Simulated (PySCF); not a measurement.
**NMR shielding calculation of C8H8**

System: C8H8.
Method: GIAO HSE06/pcSseg-1 NMR shielding, non-relativistic, gas phase (PySCF 2.14.0).

The geometry comes from this level: GFN2-xTB. It belongs to a series of runs on one base structure; here: HSE06/pcSseg-1; damp 0.2. Figures and captions count atoms from 1; the log counts them from 0 in places.

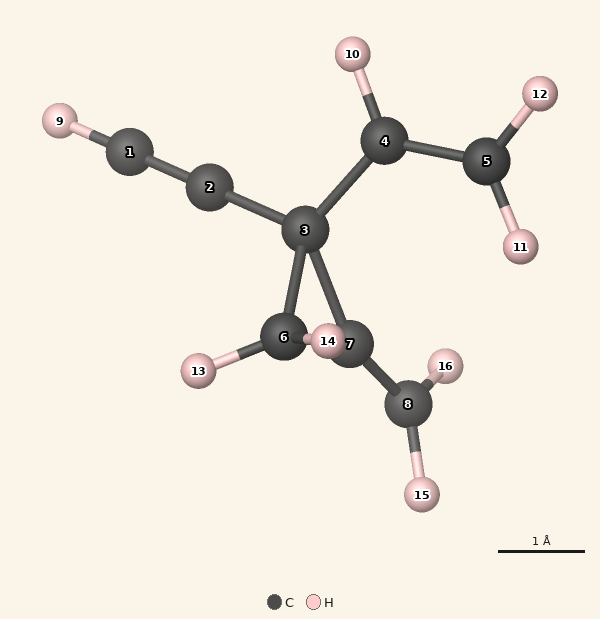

*The structure (ball-and-stick view, seen at a tilt; atoms are numbered from 1 in the order of the input).*

The input:
```
{"job": {"kind": "nmr", "xc": "HSE06", "basis": "pcSseg-1", "pop": false, "scf": {"damp": 0.2}}, "charge": 0, "multiplicity": 1}
C      0.875073     2.884147     0.279300
C      0.437069     1.780274     0.122059
C     -0.091068     0.461123    -0.067498
C     -1.416778     0.221966     0.552793
C     -1.979179    -0.967500     0.687634
C      0.236082    -0.224501    -1.409606
C      0.885108    -0.652089    -0.179364
C      1.718789    -1.438775     0.446362
H      1.257806     3.850490     0.419264
H     -1.922159     1.113800     0.899628
H     -1.490155    -1.872128     0.364080
H     -2.951891    -1.082738     1.133349
H      0.807729     0.341590    -2.132286
H     -0.534591    -0.848748    -1.840739
H      2.279493    -2.197216    -0.077378
H      1.881074    -1.360751     1.509088
```

The first line tells a small driver script what to run in PySCF; the rest is the geometry in Å.

Hardware: 1 CPU thread, shared host.

Command:
```bash
OMP_NUM_THREADS=1 python <driver script> task.json out
```

What the program printed:
```
damping 0.20 in the first 6 cycles
final grid: 132640 points
cycle   1  E = -309.0477637705  dE =  1.275e+00  |g| = 4.611e-01  |ddm| = 3.986e+00
cycle   2  E = -309.0830298507  dE = -3.527e-02  |g| = 2.967e-01  |ddm| = 8.649e-01
cycle   3  E = -309.0835080328  dE = -4.782e-04  |g| = 2.963e-01  |ddm| = 5.081e-01
cycle   4  E = -309.0529052228  dE =  3.060e-02  |g| = 4.523e-01  |ddm| = 6.676e-01
cycle   5  E = -308.9446254815  dE =  1.083e-01  |g| = 7.859e-01  |ddm| = 1.142e+00
cycle   6  E = -308.1541412630  dE =  7.905e-01  |g| = 1.887e+00  |ddm| = 2.571e+00
cycle   7  E = -302.2466979372  dE =  5.907e+00  |g| = 4.344e+00  |ddm| = 1.802e+01
cycle   8  E = -309.0477048518  dE = -6.801e+00  |g| = 4.435e-01  |ddm| = 1.762e+01
cycle   9  E = -309.0665579203  dE = -1.885e-02  |g| = 3.824e-01  |ddm| = 1.112e+00
cycle  10  E = -309.1024540628  dE = -3.590e-02  |g| = 1.058e-01  |ddm| = 4.816e-01
cycle  11  E = -309.1049895905  dE = -2.536e-03  |g| = 3.504e-02  |ddm| = 1.253e-01
cycle  12  E = -309.1053037750  dE = -3.142e-04  |g| = 4.962e-03  |ddm| = 3.563e-02
cycle  13  E = -309.1053080277  dE = -4.253e-06  |g| = 2.874e-03  |ddm| = 6.833e-03
cycle  14  E = -309.1053098226  dE = -1.795e-06  |g| = 8.911e-04  |ddm| = 3.154e-03
cycle  15  E = -309.1053099970  dE = -1.743e-07  |g| = 3.659e-04  |ddm| = 1.321e-03
cycle  16  E = -309.1053100320  dE = -3.503e-08  |g| = 9.062e-05  |ddm| = 4.570e-04
cycle  17  E = -309.1053100341  dE = -2.039e-09  |g| = 1.153e-05  |ddm| = 9.534e-05
cycle  18  E = -309.1053100341  dE = -3.365e-11  |g| = 4.176e-06  |ddm| = 2.257e-05
converged SCF energy = -309.1053100341

GIAO shielding tensors (ppm)
atom      isotropic    diamagn.    paramagn.     s11        s22        s33       span
  0 C      115.675     259.598    -143.923     42.055     47.588    257.383    215.328
  1 C       93.689     250.045    -156.356     -7.148     -6.277    294.490    301.638
  2 C      167.126     251.978     -84.852    133.636    148.904    218.838     85.202
  3 C       34.333     248.703    -214.370    -81.736     42.275    142.461    224.196
  4 C       67.604     254.883    -187.279    -48.993     78.921    172.886    221.879
  5 C      154.765     250.581     -95.817    111.372    161.262    191.659     80.287
  6 C       36.560     262.792    -226.232    -57.425     -7.466    174.571    231.996
  7 C       75.659     256.102    -180.443    -25.025     80.347    171.654    196.678
  8 H       30.436      34.523      -4.087     24.972     25.241     41.096     16.123
  9 H       24.929      30.059      -5.130     23.012     23.394     28.382      5.370
 10 H       26.754      32.400      -5.646     22.893     24.990     32.379      9.486
 11 H       26.451      28.220      -1.769     23.827     25.427     30.099      6.272
 12 H       29.789      30.585      -0.797     24.821     27.429     37.116     12.295
 13 H       30.372      31.225      -0.852     25.962     28.033     37.122     11.160
 14 H       25.783      28.895      -3.111     23.586     24.258     29.506      5.920
 15 H       25.729      31.261      -5.532     23.110     23.985     30.091      6.981
```

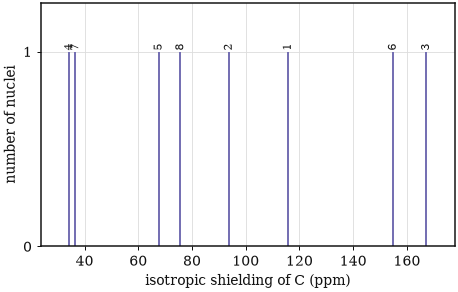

*Isotropic shieldings of the carbon nuclei in this fixed geometry, labelled by atom number; shielding grows to the right, so chemical shift grows to the left.*

The least shielded is C4 (34.3 ppm), the most shielded C3 (167.1 ppm).

Key numbers:

| quantity | value |
| --- | --- |
| outcome | converged |
| total energy | −309.105310 hartree |
| HOMO | −6.59 eV |
| LUMO | −0.56 eV |
| dipole moment | 0.72 D |
| isotropic shielding, C | 34.3 to 167.1 ppm |
| isotropic shielding, H | 24.9 to 30.4 ppm |
| wall time | 84 s |
| peak memory | 0.85 GiB |

Settings noted for this run: HSE06/pcSseg-1; damp 0.2.

Hardware: one thread of Arm Neoverse N1. The machine was shared with other jobs.
